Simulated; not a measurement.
## How many bands does the GW gap of HfS2 (1T monolayer) need?

How do accuracy and time trade against each other in G0W0 on HfS2 (1T monolayer)?

Method: G0W0 on PBE, plane waves, PAW; PAW set soft_1.

**1. The structure**

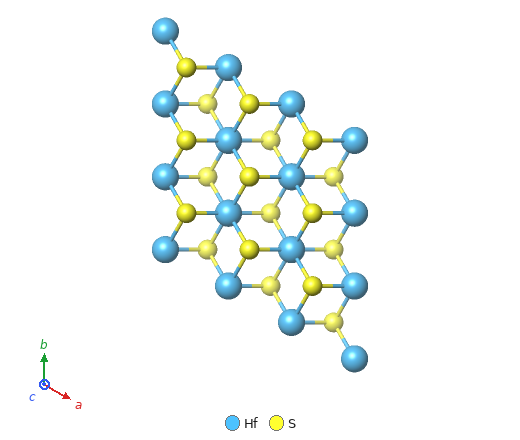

The starting structure, seen from above (hafnium blue, sulfur yellow). 3×3×1 cells are drawn. Some periodic images of atoms are drawn too.

The cell holds 3 atoms: 1 Hf and 2 S. Its edges and angles: a = 3.622 Å, b = 3.622 Å, c = 29.000 Å, α = 90.0°, β = 90.0°, γ = 120.0°. Vacuum lies along c.

The structure was relaxed with PBE-D3(BJ). The runs that relaxed it are not among those shown. Spin-orbit coupling is left out unless a step names it. The Coulomb interaction is cut off across the vacuum.

**2. 175 empty bands, screening to 38 eV**

G0W0 replaces the xc potential by the self-energy, built once from these orbitals. Only a window of levels is corrected, while the sums run over the empty bands that the input names. This step takes PAW set soft_1 files.

File input.yaml:

```yaml
crystal:
  lattice:
    - [3.6221838344, 0.0, 0.0]
    - [-1.8110919172, 3.1369032178, 0.0]
    - [0.0, 0.0, 29.0]
  atoms:
    - { symbol: Hf, position: [0.0, 0.0, 0.5] }
    - { symbol: S, position: [0.3333333333, 0.6666666667, 0.5501038486] }
    - { symbol: S, position: [0.6666666667, 0.3333333333, 0.4498961514] }
  periodic: [true, true, false]
kpoints:
  mp_grid: { grid: [6, 6, 1] }
hamiltonian:
  xc: pbe
  pseudopotentials: { kind: paw, paw: { folder: soft_1 } }
scf:
  occupations: { method: fixed }
gw:
  n_empty_bands: 175
  ecut_chi: 38
  qp_bands: [v2, c2]
  qp_kpoints: band_edges
  screening: { model: contour_deformation }
```

Command:

```sh
$ dft run input.yaml --threads 3 --pin off --max-ram 92160MiB --backend cuda --events-out ev --progress --plain --runs-dir out --devices 1 --max-vram 13GiB
```

Numbers of over 12 decimals in the logs are rounded to 6 here.

What it wrote:

```text
GPUs: using 1 of 1 available (devices: 1).
Engine: dft, x86_64-unknown-linux-gnu
Pseudopotentials: kind: paw
Pseudopotential: Hf, paw, valence charge 26, recommended cutoff 420 eV (normal), soft_1/Hf.paw
Pseudopotential: S, paw, valence charge 6, recommended cutoff 420 eV (normal), soft_1/S.paw
Functional definition: PBE
  parameter kappa = 0.804
  parameter beta = 0.066725
  exchange = pbe_x(kappa = kappa, mu = beta*pi^2/3)
  correlation = pbe_c(beta = beta)
device memory: the entry about to start is reckoned to put 2.5 GiB on a device that reports 60.5 GiB free (of which the cap on the GPU budget leaves the run 13.0 GiB)
GPU FFT provider: cuFFT
GPU libraries: cuBLAS 13.8.2, cuFFT 12.4.0, cuSOLVER 12.3.4
Crystal: 3 atoms, lattice volume = 329.511 Å³
Basis set: ecut = 420 eV, 6337 PW (Γ)
Bands: 23, of which v1, the nominal top of the filled ones, is band 19 counted from 1 (18 counted from 0)
Symmetry: 12 space group operations
Space group: P-3m1 (ITA 164), of the structure as read, at distance tolerance 6.9e-5 Å
k-points: 7 of 36
Non-local potential: Hf, projectors of the file, l = 0: 3, l = 1: 2, l = 2: 2, l = 3: 3
Non-local potential: S, projectors of the file, l = 0: 2, l = 1: 2, l = 2: 1
PAW form: soft (Blöchl's): semilocal exchange-correlation on the pseudo side does not see the compensation charge
PAW one-centre angular grid: Hf, 590 points (default); XC on 64 Gauss nodes
PAW one-centre angular grid: S, 110 points (default); XC on 64 Gauss nodes
Initial density: superposition of atomic densities (neutral atoms: chi_scale 0, normalization atom)
Initial wavefunctions: pseudopotential atomic-orbital guess
GPU buffer pool allocated for 125000 grid points (all kernels)
GPU transforms: local potential and band sums: pruned to the plane-wave sphere, on 25×25×200
Functional: x = pbe(κ = 0.804, μ = 0.219515), c = pbe(β = 0.066725)
SCF iter   1: F=—  HF=-17531.934596 eV  |F-HF|=—  |Δ(HF+E_count)|=         —  Δρ=2.39e-2  dr2=3.04e0  ethr=3.10e-3  ⟨swp⟩=7.1  Hψ=902  notcnv=0  defer=11
preconditioner: auto → none  [insulator: Δε(μ)=2.184 eV  Ē_g=11.544 eV  n_scr=16 (ndim 8)  ℏωp=11.2 eV  f_vac=0.769  ε∞_Penn≈1.9]
SCF iter   2: F=—  HF=-17531.243721 eV  |F-HF|=—  |Δ(HF+E_count)|=   6.91e-1  Δρ=1.27e-2  dr2=1.06e0  ethr=3.10e-3  ⟨swp⟩=4.1  Hψ=457  notcnv=0  defer=13
SCF iter   3: F=—  HF=-17531.079999 eV  |F-HF|=—  |Δ(HF+E_count)|=   1.64e-1  Δρ=6.41e-3  dr2=2.81e-1  ethr=2.78e-3  ⟨swp⟩=4.7  Hψ=400  notcnv=0  defer=14
SCF iter   4: F=—  HF=-17531.031288 eV  |F-HF|=—  |Δ(HF+E_count)|=   4.87e-2  Δρ=3.27e-3  dr2=2.94e-2  ethr=7.40e-4  ⟨swp⟩=3.3  Hψ=326  notcnv=0  defer=13
SCF iter   5: F=—  HF=-17531.032554 eV  |F-HF|=—  |Δ(HF+E_count)|=   1.27e-3  Δρ=7.92e-4  dr2=1.21e-3  ethr=7.75e-5  ⟨swp⟩=3.1  Hψ=337  notcnv=0  defer=13
SCF iter   6: F=—  HF=-17531.032328 eV  |F-HF|=—  |Δ(HF+E_count)|=   2.26e-4  Δρ=2.28e-4  dr2=2.08e-4  ethr=3.18e-6  ⟨swp⟩=3.4  Hψ=408  notcnv=0  defer=13
SCF iter   7: F=—  HF=-17531.032290 eV  |F-HF|=—  |Δ(HF+E_count)|=   3.76e-5  Δρ=3.06e-5  dr2=2.35e-6  ethr=5.47e-7  ⟨swp⟩=3.1  Hψ=321  notcnv=0  defer=13
SCF iter   8: F=—  HF=-17531.032291 eV  |F-HF|=—  |Δ(HF+E_count)|=   1.06e-6  Δρ=8.74e-6  dr2=1.16e-7  ethr=6.19e-9  ⟨swp⟩=3.3  Hψ=389  notcnv=0  defer=13
SCF iter   9: F=-17531.032291 eV  HF=-17531.032291 eV  |F-HF|=5.57e-8  |Δ(HF+E_count)|=   6.88e-8  Δρ=3.08e-6  dr2=6.23e-8  ethr=2.63e-10  ⟨swp⟩=13.3  Hψ=988  notcnv=0
SCF 1 converged in 9 iterations: F = -17531.032291 eV  dr2 = 6.23e-8
  greatest PAW one-centre occupation: 0.999 electrons in one spin orbital (limit 2), on the Hf atom at site 0 (counted from 0), in its partial waves of l = 0
device memory: the entry about to start is reckoned to put 3.3 GiB on a device that reports 58.9 GiB free (of which the cap on the GPU budget leaves the run 13.0 GiB)
NSCF: frozen V_eff on 7 k-points
the band table was solved once the SCF had ended and its energy, with any forces and stress, was formed, with the checks that follow a solve (1247 applications of the Hamiltonian). They found nothing against the state; the energy, forces and stress were not computed again (output.eigenvalues in the input reference)
device memory: the entry about to start is reckoned to put 4.3 GiB on a device that reports 56.1 GiB free (of which the cap on the GPU budget leaves the run 13.0 GiB)
NSCF: frozen V_eff on 7 k-points
G₀W₀ screening: q 1/7
[... further progress lines ...]
SCF converged after 9 iterations
Free energy (F): -17531.032291 eV
Harris-Foulkes:  -17531.032291 eV  (|F-HF|=5.57e-8)
Internal energy: -17531.032291 eV  (E = F + TS)
E sigma→0 (E₀):  -17531.032291 eV
Fermi energy:    -6.341142 eV
--- Per-component energies (eV) ---
  E_band       = -790.043589
  E_kinetic    = 615.965346
  E_local      = -78380.831973  (includes V_loc(G=0)·N_el)
  E_nonlocal   = 130.046787
  E_hartree    = 38671.471447
  E_xc         = -443.790338
  E_vxc        = -419.383011  (∫ρ·V_xc dr)
  E_paw        = -8914.800869  (= ΣΔE_a)
  E_vpaw       = -78.828868  (= ΣTr[D̂ρ^β])
  E_aug_tail   = 0.000081  (compensation charges beyond the density's cutoff)
  E_ewald      = 30790.907228
  E_smearing   = -0.000000  (= −TS)
  E_closure    = -0.000000  (closes the sum)
  Σ components = -17531.032291   (vs F -17531.032291, Δ=0.00e0)
--- Band table (eV; the first three rows and the last of 7) ---
  k-point 0: bands = [... 15 lower, -8.9663, -7.2545, -6.3411, -6.3411, -4.2905, -4.2905, -3.5759, -1.0318]
  k-point 1: bands = [... 15 lower, -8.8202, -7.8622, -6.9286, -6.8538, -4.4287, -3.5145, -3.0519, -1.4604]
  k-point 2: bands = [... 15 lower, -8.8882, -8.7045, -7.3855, -7.2488, -4.9388, -2.6011, -2.3726, -0.6269]
  k-point 6: bands = [... 15 lower, -9.7982, -8.2329, -8.2329, -8.1519, -3.5358, -2.7287, -2.7287, -0.4100]
--- G₀W₀: contour deformation, 7 samples at zero and on the imaginary axis and 2 off it, 36 q-points, 175 empty bands' worth ---
  eigenvalues of the whole cell's RPA ε∞ on this k-mesh (on a slab, of 1 + 4πα/V) = 1.1559, 3.1646, 3.1646; static W/v taken at q = 0 is 0.524153
  bands read: the sum over 194 bands ends inside a degenerate multiplet in 1 slot, whose members it reads at an even weight; the widest, k=6: bands 194 to 195 (counted from 1) at 1/2 each
  gw.qp_kpoints: band_edges: 7 of 7 stored k-points solved, in 1 pass; an edge of the gap read off the rows below is read off those points alone
    ik  band        ε_KS         Σx   Σc(E_QP)       V_xc       Z   E_QP_lin       E_QP  E_QP is
     0    18     -6.3411   -18.6225     2.0849   -16.3284  0.7373    -6.5515    -6.5503  root
     0    19     -6.3411   -18.6225     2.0849   -16.3284  0.7373    -6.5515    -6.5503  root
     0    20     -4.2905   -10.7608    -4.1339   -15.9050  0.7395    -3.2366    -3.2801  root
     0    21     -4.2905   -10.7608    -4.1339   -15.9050  0.7395    -3.2366    -3.2801  root
     1    18     -6.9286   -18.1293     2.0331   -15.8463  0.7319    -7.1804    -7.1784  root
     1    19     -6.8538   -17.8852     2.3925   -15.1564  0.7256    -7.1941    -7.1901  root
     1    20     -4.4287   -10.4173    -3.9107   -15.2824  0.7409    -3.4367    -3.4743  root
     1    21     -3.5145   -11.2166    -4.2786   -16.5180  0.7263    -2.4411    -2.4918  root
     2    18     -7.3855   -18.3557     2.3857   -15.6450  0.7259    -7.7145    -7.7105  root
     2    19     -7.2488   -18.0170     2.5143   -15.1602  0.7179    -7.5958    -7.5913  root
     2    20     -4.9388   -10.0735    -3.5997   -14.5645  0.7448    -4.0172    -4.0474  root
     2    21     -2.6011   -11.3724    -4.9053   -17.3536  0.7100    -1.4697    -1.5251  root
     3    18     -7.6539   -17.9866     2.6939   -14.8908  0.7118    -8.0629    -8.0558  root
     3    19     -7.3955   -18.5974     2.5461   -15.7051  0.7257    -7.7461    -7.7417  root
     3    20     -5.1223   -10.2408    -3.4271   -14.5447  0.7446    -4.2175    -4.2456  root
     3    21     -2.1976   -11.8301    -5.2303   -18.1856  0.7060    -1.0061    -1.0724  root
     4    18     -7.9246   -17.9170     2.3648   -15.2420  0.7153    -8.2398    -8.2348  root
     4    19     -6.9419   -18.2069     2.4670   -15.4235  0.7230    -7.2619    -7.2583  root
     4    20     -3.9554   -10.3755    -4.2324   -15.5777  0.7304    -2.9420    -2.9856  root
     4    21     -3.7078   -10.7208    -3.7870   -15.4488  0.7302    -2.7297    -2.7667  root
     5    18     -8.3201   -18.2569     2.7806   -15.1225  0.7013    -8.6803    -8.6739  root
     5    19     -7.5986   -18.1463     2.6758   -15.1000  0.7118    -7.9743    -7.9691  root
     5    20     -4.2088   -10.5846    -3.7653   -15.2740  0.7355    -3.2471    -3.2847  root
     5    21     -2.8179   -10.8622    -4.5727   -16.4578  0.7156    -1.7470    -1.7951  root
     6    18     -8.2329   -18.3721     2.8806   -15.1577  0.6879    -8.5718    -8.5667  root
     6    19     -8.1519   -18.1485     2.9734   -14.7276  0.7041    -8.6077    -8.5994  root
     6    20     -3.5358   -10.2891    -4.5358   -15.8181  0.7336    -2.4926    -2.5426  root
     6    21     -2.7287   -10.9503    -4.5849   -16.5576  0.7095    -1.6581    -1.7062  root
```

The job ended after 12 s (1 × NVIDIA H100 80GB HBM3 (shared by 6 runs) with 3 threads of AMD EPYC 7R13 (Zen 3), shared host; peak memory 1.3 GiB).

This step gave:

```yaml
bands_summed: 194
plane_waves_in_the_screening_matrix: 167
q_points_in_the_mesh: 36
g0w0_gap_on_the_mesh: 2.305 eV
k_of_the_valence_top: 0, 0, 0
k_of_the_conduction_bottom: 0, -0.5, 0
starting_gap_on_the_mesh: 1.219 eV
z_at_the_valence_top: 0.7373
z_at_the_conduction_bottom: 0.7446
least_direct_g0w0_gap_on_the_computed_points: 3.270 eV
```

The gap on the mesh goes from 1.22 eV to 2.30 eV, a correction of +1.09 eV. Between the two edge states, bare exchange in place of the xc potential would open the gap by 6.60 eV, and correlation takes back 5.51 eV.

**3. 438 empty bands, screening to 70 eV**

Bands and screening cutoff are moved together, since each hides the error of the other.

Edit input.yaml of step 2 so:

```diff
@@ -17,5 +17,6 @@
   occupations: { method: fixed }
+  convergence: { dr2_threshold: 1.0e-10 }
 gw:
-  n_empty_bands: 175
-  ecut_chi: 38
+  n_empty_bands: 438
+  ecut_chi: 70.0
   qp_bands: [v2, c2]
```

What it wrote:

```text
GPUs: using 1 of 1 available (devices: 1).
[...]
GPU FFT provider: cuFFT
GPU libraries: cuBLAS 13.8.2, cuFFT 12.4.0, cuSOLVER 12.3.4
Crystal: 3 atoms, lattice volume = 329.511 Å³
Basis set: ecut = 420 eV, 6337 PW (Γ)
Bands: 23, of which v1, the nominal top of the filled ones, is band 19 counted from 1 (18 counted from 0)
[... 1 set-up line as in the run before ...]
[...]
k-points: 7 of 36
[...]
GPU buffer pool allocated for 125000 grid points (all kernels)
[...]
SCF iter   1: F=—  HF=-17531.934596 eV  |F-HF|=—  |Δ(HF+E_count)|=         —  Δρ=2.39e-2  dr2=3.04e0  ethr=3.10e-3  ⟨swp⟩=7.1  Hψ=902  notcnv=0  defer=11
[...]
SCF iter  11: F=-17531.032291 eV  HF=-17531.032291 eV  |F-HF|=0.00e0  |Δ(HF+E_count)|=  3.02e-10  Δρ=6.37e-8  dr2=1.22e-11  ethr=1.00e-12  ⟨swp⟩=12.1  Hψ=1246  notcnv=0
SCF 1 converged in 11 iterations: F = -17531.032291 eV  dr2 = 1.22e-11
[...]
NSCF: frozen V_eff on 7 k-points
[...]
G₀W₀ screening: q 1/7
[... further progress lines ...]
SCF converged after 11 iterations
Free energy (F): -17531.032291 eV
[...]
Internal energy: -17531.032291 eV  (E = F + TS)
E sigma→0 (E₀):  -17531.032291 eV
Fermi energy:    -6.341305 eV
[...]
--- Band table (eV; the first three rows and the last of 7) ---
  k-point 0: bands = [... 15 lower, -8.9665, -7.2547, -6.3413, -6.3413, -4.2907, -4.2907, -3.5761, -1.0319]
  k-point 1: bands = [... 15 lower, -8.8204, -7.8624, -6.9287, -6.8540, -4.4289, -3.5147, -3.0521, -1.4606]
  k-point 2: bands = [... 15 lower, -8.8884, -8.7047, -7.3857, -7.2489, -4.9390, -2.6013, -2.3728, -0.6270]
  k-point 6: bands = [... 15 lower, -9.7984, -8.2331, -8.2331, -8.1521, -3.5360, -2.7289, -2.7289, -0.4102]
[...]
0    18     -6.3413   -18.6225     1.7911   -16.3284  0.7286    -6.8523    -6.8442  root
     0    19     -6.3413   -18.6225     1.7911   -16.3284  0.7286    -6.8523    -6.8442  root
     0    20     -4.2907   -10.7609    -4.3808   -15.9051  0.7335    -3.5045    -3.5274  root
     0    21     -4.2907   -10.7609    -4.3808   -15.9051  0.7335    -3.5045    -3.5274  root
     1    18     -6.9287   -18.1293     1.7615   -15.8463  0.7240    -7.4595    -7.4501  root
     1    19     -6.8540   -17.8852     2.1421   -15.1564  0.7169    -7.4537    -7.4406  root
     1    20     -4.4289   -10.4174    -4.1479   -15.2825  0.7348    -3.6922    -3.7117  root
     1    21     -3.5147   -11.2168    -4.5426   -16.5180  0.7194    -2.7298    -2.7560  root
[...]
6    18     -8.2331   -18.3721     2.6568   -15.1577  0.6788    -8.8038    -8.7905  root
     6    19     -8.1521   -18.1485     2.7547   -14.7276  0.6975    -8.8384    -8.8183  root
     6    20     -3.5360   -10.2892    -4.7812   -15.8182  0.7276    -2.7621    -2.7883  root
     6    21     -2.7289   -10.9504    -4.8450   -16.5577  0.7024    -1.9437    -1.9666  root
```

Wall time 20 s (1 × NVIDIA H100 80GB HBM3 (shared by 6 runs) with 3 threads); peak memory 1.8 GiB.

Numbers from this step:

```
bands summed                                 : 457
plane waves in the screening matrix          : 477
q-points in the mesh                         : 36
G0W0 gap on the mesh                         : 2.375 eV
k of the valence top                         : 0, 0, 0
k of the conduction bottom                   : 0, -0.5, 0
starting gap on the mesh                     : 1.219 eV
Z at the valence top                         : 0.7286
Z at the conduction bottom                   : 0.7386
least direct G0W0 gap on the computed points : 3.317 eV
```

Against the run with 6×6×1 mesh, 175 empty bands, screening to 38 eV, PAW set soft_1 files, the gap moves by +0.07 eV.

**4. Convergence and cost**

Times are wall times on 1 × NVIDIA H100 80GB HBM3 (shared by 6 runs) with 3 threads of AMD EPYC 7R13 (Zen 3), shared host, good to a factor of about two.

| mesh | files | frequency | bands summed | cutoff (eV) | start (eV) | G0W0 (eV) | time | host memory (GiB) |
| --- | --- | --- | --- | --- | --- | --- | --- | --- |
| 6×6×1 | PAW set soft_1 | contour deformation | 194 | 38 | 1.219 | 2.305 | 12 s | 1.3 |
| 6×6×1 | PAW set soft_1 | contour deformation | 457 | 70 | 1.219 | 2.375 | 20 s | 1.8 |

How the two edges are built up, in eV (the quasiparticle level is the starting level plus Σx plus Σc less Vxc):

| run | edge | start | Σx | Σc | Vxc | Z | QP |
| --- | --- | --- | --- | --- | --- | --- | --- |
| 194 bands | valence top | -6.34 | -18.62 | 2.08 | -16.33 | 0.74 | -6.55 |
| 194 bands | conduction bottom | -5.12 | -10.24 | -3.43 | -14.54 | 0.74 | -4.25 |
| 457 bands | valence top | -6.34 | -18.62 | 1.79 | -16.33 | 0.73 | -6.84 |
| 457 bands | conduction bottom | -5.12 | -10.24 | -3.65 | -14.54 | 0.74 | -4.47 |

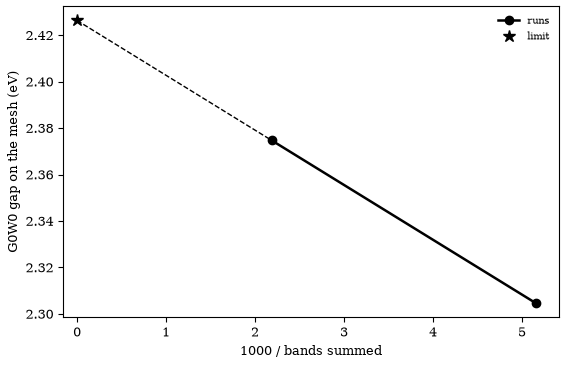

The gap against one over the number of bands; the dashed line carries the two highest rungs to the limit.

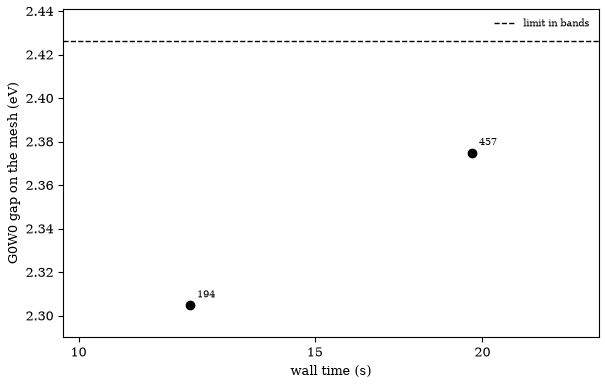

Result against wall time.

**5. What came out**

| Item | Value |
| --- | --- |
| 194 bands, 38 eV | 2.305 eV |
| 457 bands, 70 eV | 2.375 eV |
| estimated limit in bands and cutoff | 2.43 eV |
| mesh and start | 6×6×1, PBE |

What this shows: A line in one over the bands through the two rungs gives 2.43 eV, +0.05 eV from the top rung; with two points alone it is an unchecked estimate. The rungs stand 0.12 eV (194 bands) and 0.05 eV (457 bands) from it. From 194 to 457 bands the gap moves by +0.07 eV. Σc changes by −0.29 eV at the valence top and −0.22 eV at the conduction bottom, so the levels themselves move more than the gap between them. The mesh in the plane is coarse for a sheet; gap and any exciton binding can still move on denser ones. The many-body steps are scalar-relativistic: spin-orbit coupling is not in them.

[Paths, hosts, dates, memory and timing lines, banners, echoed tables and standing remarks are left out of the program output.]

[Logs are printed without paths, hosts, clocks, repeated set-up lines and the standing remarks that a program may print on its own settings, such as how far it seeks lower states.]

[Runs of the session that timed out or met a known fault of the program may be left out.]

[Cells called generated may have been cut or substituted from an entry of the Crystallography Open Database or the Materials Project.]

[Hosts, paths, dates, database ids (printed as entryN), source tags and the programs' standing remarks are cut or masked in the printed files.]
